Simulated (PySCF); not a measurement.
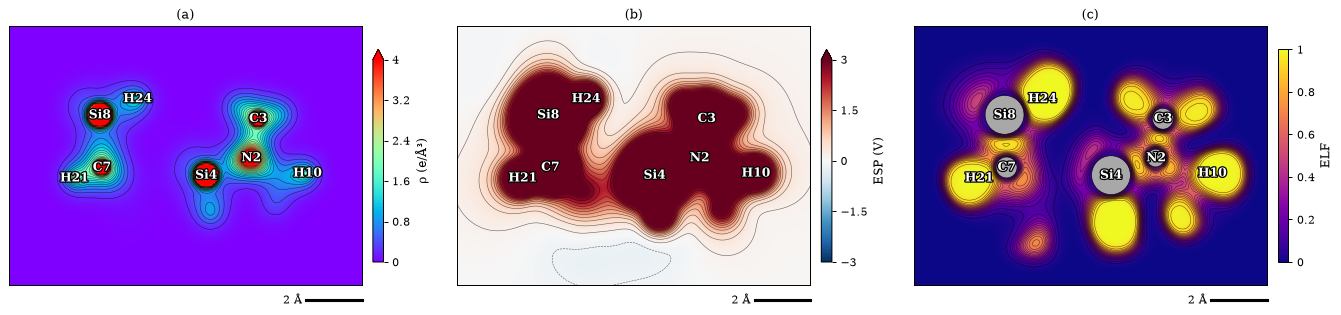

C4H17NSi3. (a) electron density; (b) electrostatic potential; (c) electron localisation function on the plane of atoms Si8, C7 and H21. Grey discs cover the atomic cores in the ELF map.

Geometry: GFN2-xTB.

Method: PBE0/pcSseg-1, SCF density, gas phase, non-relativistic in PySCF 2.14.0.

```csv
atom,x (Å),y (Å),z (Å)
C,-3.4448,-0.5472,0.4787
N,-2.3567,-0.1193,-0.3606
C,-2.5679,1.1988,-0.8993
Si,-0.7722,-0.7844,-0.2151
C,0.2961,-0.0789,1.1963
Si,2.0300,-0.8288,1.3633
C,2.9925,-0.6487,-0.2636
Si,3.1321,1.1101,-0.9573
H,-3.2652,-1.5629,0.8199
H,-4.3813,-0.5269,-0.0873
H,-3.5661,0.1003,1.3571
H,-1.7522,1.4555,-1.5701
H,-3.5071,1.2258,-1.4608
H,-2.6234,1.9604,-0.1102
H,-0.1443,-0.5078,-1.5114
H,-0.9943,-2.2184,-0.0047
H,-0.2274,-0.2119,2.1440
H,0.3977,0.9989,1.0590
H,2.7622,-0.1417,2.4417
H,1.9304,-2.2537,1.7201
H,3.9965,-1.0458,-0.1146
H,2.5243,-1.2835,-1.0158
H,4.0178,1.1142,-2.1276
H,1.8191,1.6115,-1.3713
H,3.6932,2.0084,0.0561
```

Question: What does the map show?

Answer:
- The plane passes through N, C, Si and H nuclei.
- C–N (1.44 Å): ρ is about 1.9 e/Å³ halfway; the ELF peaks at about 0.90 between the atoms (a covalent bond).
- Si–N (1.72 Å): ρ is about 1.1 e/Å³ halfway; the ELF peaks at about 0.90 between the atoms: a shared but strongly polarised pair.
- C–Si (1.90 Å): ρ is about 0.9 e/Å³ halfway; the ELF peaks at about 0.95 between the atoms; a shared electron pair.
- C–H (1.09 Å): ρ is about 1.9 e/Å³ halfway; the ELF climbs to about 1 towards the hydrogen, as it does in any bond to H; an ordinary covalent bond to hydrogen.
- Si–H (1.47 Å): the density is about 0.8 e/Å³ at the midpoint; the ELF climbs to about 1 towards the hydrogen.
- The potential has no marked negative region in this plane.

The PBE0/pcSseg-1 NMR shielding run behind this (25 atoms in its input) took 3.3 min of wall time on one thread of Intel Xeon at 2.5 GHz, with a peak memory of 1.1 GiB. The host was shared, so the time is rough.
